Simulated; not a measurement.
# SVWN5/6-31G(d) (spherical functions) run of C5H12S (3-Methyl-1-butanethiol)

Aim: the vertical singlet–triplet gap of C5H12S (3-Methyl-1-butanethiol) at SVWN5/6-31G* (spherical functions), from 2 runs. 

Program for the calculation: unnamed code.

31 further runs of the same task are left out: 31 set aside as unsound or not needed. Runs told in other sessions of the task aren't counted.

## Step 1: The structure to begin with

C5H12S has 18 atoms, charge 0, and is taken as a singlet. As SMILES, `CC(C)CCS`. The coordinates come from a PBE0-D4/def2-TZVP relaxation. This is one conformer, not always the lowest.

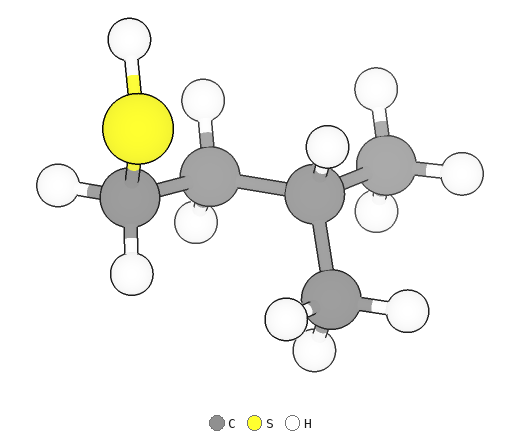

The structure, seen from a chosen angle (carbon grey, sulfur yellow, hydrogen white).

## Step 2: The energy at SVWN5/6-31G(d) (spherical functions)

The input, input.yaml:

```yaml
crystal:
  periodic: [false, false, false]
  atoms:
    - {symbol: C, position_ang: [0.561390, -0.683430, 1.839870]}
    - {symbol: C, position_ang: [-0.177310, -0.098980, 0.645160]}
    - {symbol: C, position_ang: [-1.360740, -0.974080, 0.260000]}
    - {symbol: C, position_ang: [0.790510, 0.102070, -0.516320]}
    - {symbol: C, position_ang: [0.211800, 0.740710, -1.767020]}
    - {symbol: S, position_ang: [-0.522930, 2.381780, -1.526760]}
    - {symbol: H, position_ang: [-0.102530, -0.789750, 2.701290]}
    - {symbol: H, position_ang: [0.961460, -1.675480, 1.605660]}
    - {symbol: H, position_ang: [1.400210, -0.049490, 2.139550]}
    - {symbol: H, position_ang: [-0.563890, 0.886970, 0.927390]}
    - {symbol: H, position_ang: [-2.012760, -1.144440, 1.120120]}
    - {symbol: H, position_ang: [-1.971030, -0.519080, -0.523210]}
    - {symbol: H, position_ang: [-1.023260, -1.952410, -0.098940]}
    - {symbol: H, position_ang: [1.208140, -0.873100, -0.802800]}
    - {symbol: H, position_ang: [1.638410, 0.705870, -0.172380]}
    - {symbol: H, position_ang: [0.970930, 0.807300, -2.548080]}
    - {symbol: H, position_ang: [-0.604750, 0.140230, -2.174440]}
    - {symbol: H, position_ang: [0.596370, 2.995330, -1.109050]}
basis:
  gaussian:
    orbitals: 6-31G_st_-spherical.json
hamiltonian:
  xc: {name: SVWN5}
accuracy: high
output: {orbitals: {seedname: orbitals}}
```

The basis set 6-31G* is read from a file made from the Basis Set Exchange's data (not shown).

Launch:

```console
$ dft run input.yaml --threads 1 --pin off --max-ram 3480MiB --events-out events.jsonl --progress --plain --runs-dir runs
```

Output:

```text
Warning: RAYON_NUM_THREADS=1 ignored (pool sized by the plan → 1); use --threads N
Functional definition: SVWN5
  name "SVWN5"
  exchange = slater_x
  correlation = vwn5_c
2893 factors; integrals over basis functions are off by at most 4.0e-9 eV
mean field evaluation 1: about -16111.9231 eV, gradient 7.7e1 eV
mean field evaluation 2: about -16088.7625 eV, gradient 1.2e2 eV
mean field evaluation 4: about -16126.9177 eV, gradient 6.7e0 eV
mean field evaluation 8: about -16127.0143 eV, gradient 5.0e-1 eV
mean field evaluation 16: about -16127.0149 eV, gradient 5.8e-5 eV
mean field -16127.01493924 eV, -592.6568677336 hartree, gradient 6.2e-8 eV, S^2 0.000000; 0 other end points of the search recorded, 0 dependent functions left out
reference -16127.01494227 eV, -592.6568678450 hartree; 29, 29 occupied and 83, 83 virtual orbitals, 2893 factors
Total energy: -16127.01494227 eV, -592.6568678450 hartree
```

Wall time 11 s (1 thread of Arm Neoverse V1, shared host); peak memory 0.39 GiB.

## Step 3: The triplet, same level

The input, molecule.yaml:

```yaml
crystal:
  periodic: [false, false, false]
  atoms:
    - {symbol: C, position_ang: [0.561390, -0.683430, 1.839870]}
    - {symbol: C, position_ang: [-0.177310, -0.098980, 0.645160]}
    - {symbol: C, position_ang: [-1.360740, -0.974080, 0.260000]}
    - {symbol: C, position_ang: [0.790510, 0.102070, -0.516320]}
    - {symbol: C, position_ang: [0.211800, 0.740710, -1.767020]}
    - {symbol: S, position_ang: [-0.522930, 2.381780, -1.526760]}
    - {symbol: H, position_ang: [-0.102530, -0.789750, 2.701290]}
    - {symbol: H, position_ang: [0.961460, -1.675480, 1.605660]}
    - {symbol: H, position_ang: [1.400210, -0.049490, 2.139550]}
    - {symbol: H, position_ang: [-0.563890, 0.886970, 0.927390]}
    - {symbol: H, position_ang: [-2.012760, -1.144440, 1.120120]}
    - {symbol: H, position_ang: [-1.971030, -0.519080, -0.523210]}
    - {symbol: H, position_ang: [-1.023260, -1.952410, -0.098940]}
    - {symbol: H, position_ang: [1.208140, -0.873100, -0.802800]}
    - {symbol: H, position_ang: [1.638410, 0.705870, -0.172380]}
    - {symbol: H, position_ang: [0.970930, 0.807300, -2.548080]}
    - {symbol: H, position_ang: [-0.604750, 0.140230, -2.174440]}
    - {symbol: H, position_ang: [0.596370, 2.995330, -1.109050]}
basis:
  gaussian: {orbitals: 6-31G_st_-spherical.json}
magnetization: {spin_polarized: true, initial_magnetization: 2}
hamiltonian: {xc: {name: SVWN5}}
accuracy: high
output: {orbitals: {seedname: orbitals}}
```

The basis set 6-31G* is read from a file made from the Basis Set Exchange's data (not shown).

Launch:

```console
$ dft run molecule.yaml --threads 1 --pin off --max-ram 3480MiB --events-out events.jsonl --progress --plain --runs-dir runs
```

Output:

```text
Warning: RAYON_NUM_THREADS=1 ignored (pool sized by the plan → 1); use --threads N
[... 4 set-up lines as earlier in the session ...]
2892 factors; integrals over basis functions are off by at most 4.0e-9 eV
mean field evaluation 1: about -16104.4536 eV, gradient 5.8e1 eV
mean field evaluation 2: about -16054.1773 eV, gradient 1.1e2 eV
mean field evaluation 4: about -16120.8325 eV, gradient 1.0e1 eV
mean field evaluation 8: about -16121.6373 eV, gradient 2.1e-1 eV
mean field evaluation 16: about -16121.6239 eV, gradient 3.0e-4 eV
mean field evaluation 32: about -16117.6425 eV, gradient 1.1e1 eV
mean field -16121.62391205 eV, -592.4587511385 hartree, gradient 7.4e-8 eV, S^2 2.000995; 3 other end points of the search recorded, 0 dependent functions left out
reference -16121.62391508 eV, -592.4587512502 hartree; 30, 28 occupied and 82, 84 virtual orbitals, 2892 factors
Total energy: -16121.62391508 eV, -592.4587512502 hartree
```

It took 17 s on 1 thread of Arm Neoverse V1, shared host; peak memory 0.48 GiB.

## Step 4: Results

Level: SVWN5/6-31G* (spherical functions).

```
                                        quantity          value
                           singlet: total energy  -592.65687 Eh
                            singlet: HOMO energy       -5.39 eV
                            singlet: LUMO energy       -0.01 eV
                          singlet: HOMO–LUMO gap        5.38 eV
                           triplet: total energy  -592.45875 Eh
     triplet: HOMO energy (highest over α and β)       -0.46 eV
                                   triplet: ⟨S²⟩          2.001
vertical energy of the triplet above the singlet       5.391 eV
```

At this shape the triplet lies 5.39 eV (520 kJ/mol) above the singlet.
